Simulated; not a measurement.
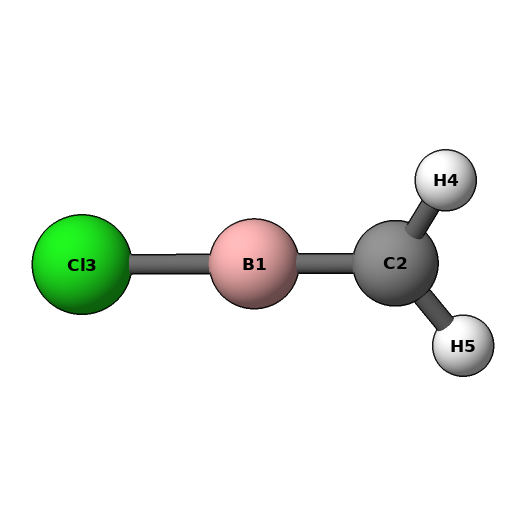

The questions are on Mulliken charges. The computed structure is the end point of a PBE0-D4/def2-TZVP optimisation. Level of theory: RKS PBE0-D4/def2-TZVP.

List the Mulliken charges.

| atom | value (e) |
| --- | --- |
| B1 | 0.01 |
| C2 | −0.31 |
| Cl3 | −0.02 |
| H4 | 0.16 |
| H5 | 0.16 |

Mulliken values depend strongly on the basis set and can even reverse the polarity of a bond.

Timing: the PBE0-D4/def2-TZVP relaxation behind this (5 atoms in its input) needed 13 s (wall time) on 2 threads of Arm Neoverse V2. The host was shared, and the program was a development build.
